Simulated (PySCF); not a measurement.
# CH₁₅NOSi₅: what the fields show

```xyz
23

C    -2.9156    1.8799    0.7709
N    -1.6783    1.3083    0.3043
Si   -1.6626   -0.0607   -0.7586
Si   -2.9133   -1.8570    0.0426
Si    0.6025   -0.4005   -1.1439
Si    2.0678   -0.1876    0.6490
Si    4.3267   -0.0846    0.2248
O     4.2997    0.0948   -1.3985
H    -2.7563    2.9038    1.1136
H    -3.3666    1.3056    1.5898
H    -3.6217    1.8981   -0.0567
H    -0.9611    1.3672    1.0117
H    -2.3728    0.4875   -1.9405
H    -4.3638   -1.7501   -0.1676
H    -2.7635   -2.0313    1.4951
H    -2.5152   -3.1343   -0.5567
H     1.0778    0.4285   -2.2621
H     0.7114   -1.7698   -1.6867
H     1.8158   -1.2869    1.6043
H     1.6787    0.9941    1.4518
H     5.1232   -1.2779    0.5522
H     5.0860    1.0347    0.8060
H     5.0964    0.1653   -1.9165
```

Geometry: GFN2-xTB.

All numbers below come from PBE0/pcSseg-1, SCF density, gas phase, non-relativistic (PySCF 2.14.0).

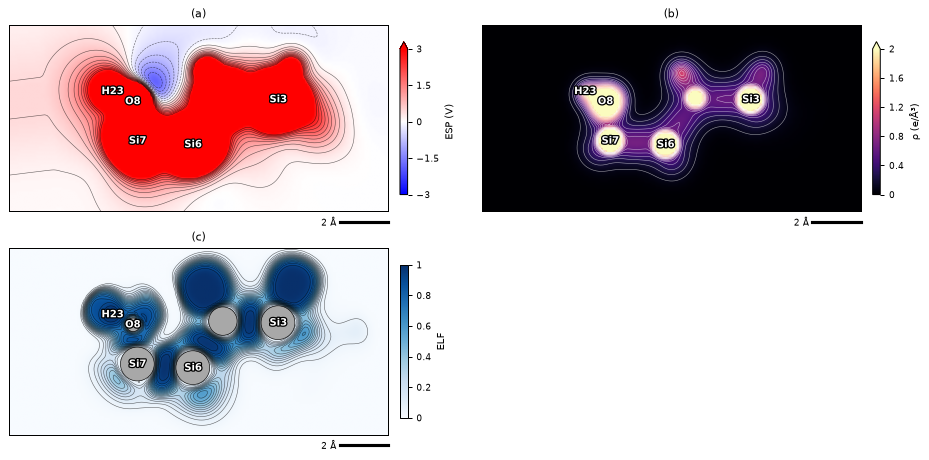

Figure 1. (a) electrostatic potential; (b) electron density; (c) electron localisation function on the plane of atoms Si6, Si7 and O8. Grey discs cover the atomic cores in the ELF map.

> Read the bonding off the picture.

The plane passes through Si, O and H nuclei. Si–O (1.63 Å): the density is about 1.1 e/Å³ at the midpoint; the ELF peaks at about 0.90 between the atoms: a polar covalent bond. Si–Si (2.30 Å): ρ at the midpoint is about 0.68 e/Å³; the ELF peaks at about 1 between the atoms, as expected for a shared electron pair. O–H (0.95 Å): the density is about 3.7 e/Å³ at the midpoint; the ELF climbs to about 1 towards the hydrogen, as it does in any bond to H (a covalent bond by its length). In this plane, outside the dense part of the molecule, the potential is most negative (−1.8 V) near O8.

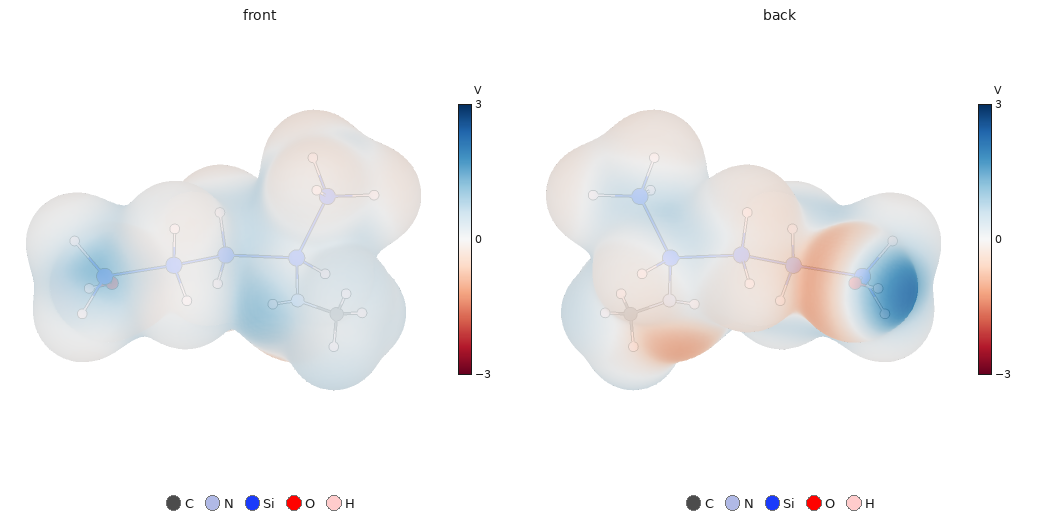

Figure 2. The electrostatic potential painted on the density surface at 0.001 e/bohr³, seen from the front and from behind; the colour scale runs from red (negative) to blue (positive).

> Which sites attract a positive test charge, and which a negative one?

A positive charge is drawn to the negative regions and a negative charge to the positive ones. The most negative region (about −1.1 V, or −25 kcal/mol for a unit charge) lies over N2 and O8, the most positive (about +2.0 V, or +46 kcal/mol for a unit charge) over H23.

> What dipole moment does the calculation give?

Its dipole moment is 1.85 D.

The PBE0/pcSseg-1 NMR shielding run behind this (23 atoms in its input) took 2.3 min on one thread of Arm Neoverse N1, with a peak memory of 1.1 GiB. The host was shared, so the time is rough.
